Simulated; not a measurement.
# CH2BP: what the fields show

```xyz
5

C     2.0973   -1.9600   -0.7051
B     1.0913   -1.0052   -0.2410
P     1.5633   -2.4349    0.8534
H     0.4353   -0.0245   -0.4171
H     2.8058   -2.3144   -1.4569
```

Geometry: B3LYP-D3(BJ)/def2-SVP.

Level of theory: isolated molecule in a Gaussian basis; Kohn-Sham density functional theory, functional PBE0.

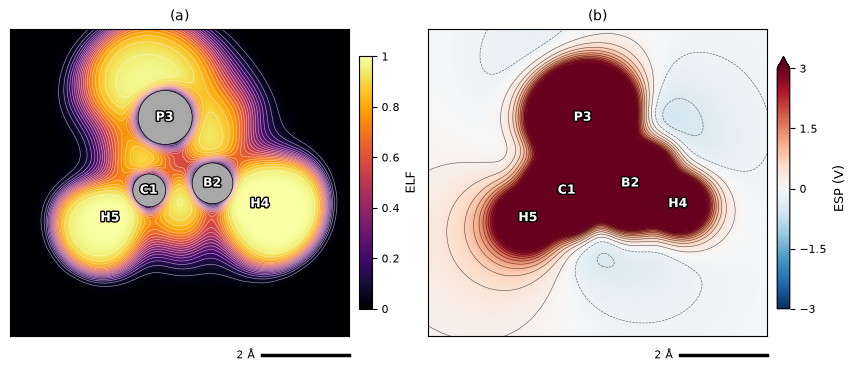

Figure 1. (a) electron localisation function; (b) electrostatic potential on the molecular plane. Grey discs cover the atomic cores in the ELF map.

Describe what can be read from this map.

Answer. Atoms in the plane: C, B, P and H. C–B (1.46 Å): the ELF peaks at about 0.90 between the atoms (localised, covalent bonding). C–P (1.71 Å): the ELF peaks at about 0.85 between the atoms, as expected for localised, covalent bonding. B–P (1.86 Å): the ELF peaks at about 0.75 between the atoms. C–H (1.09 Å): the ELF climbs to about 1 towards the hydrogen, as it does in any bond to H; an ordinary covalent bond to hydrogen. B–H (1.19 Å): the ELF climbs to about 1 towards the hydrogen; an ordinary covalent bond to hydrogen. The ELF also peaks beside P3, away from the bonds: lone-pair regions. In this plane, outside the dense part of the molecule, the potential is most negative (−0.6 V) near P3.

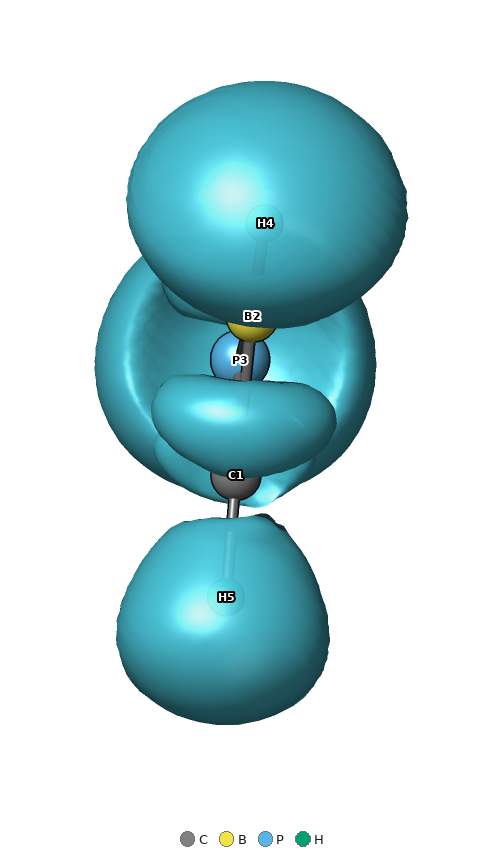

Figure 2. Isosurface of the electron localisation function at 0.8 (cyan), seen at an oblique angle. Core shells and regions of very low density are left out.

Describe the localisation domains.

Answer. The surface consists of one region between bonded B–C atoms (shared pairs), one region between bonded C–P atoms (shared pairs), two regions around hydrogen nuclei and one lobe on P, pointing away from the bonds (lone pairs).

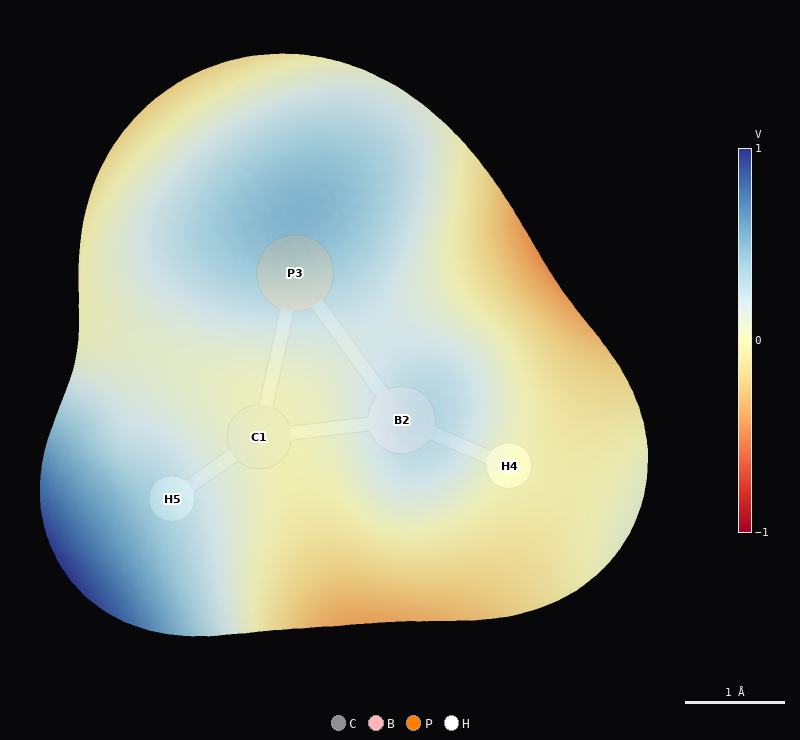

Figure 3. The molecular electrostatic potential painted on the density surface at 0.001 e/bohr³, seen across its widest extent; the colour scale runs from red (negative) to blue (positive).

Where is the surface potential most negative and most positive?

Answer. The most negative region (about −0.4 V, or −9 kcal/mol for a unit charge) lies over H4, the most positive (about +1.0 V, or +23 kcal/mol for a unit charge) over H5.

What dipole moment does the calculation give?

Answer. Its dipole moment is 0.67 D.

The run behind this (5 atoms in its input) took 7.5 s (wall time) on one thread of AMD EPYC (Zen 3). The command was `dft run input.yaml --threads 1 --pin off --max-ram 2610MiB --events-out events.jsonl --progress --plain --runs-dir runs`. The host was shared, and the program was a development build.
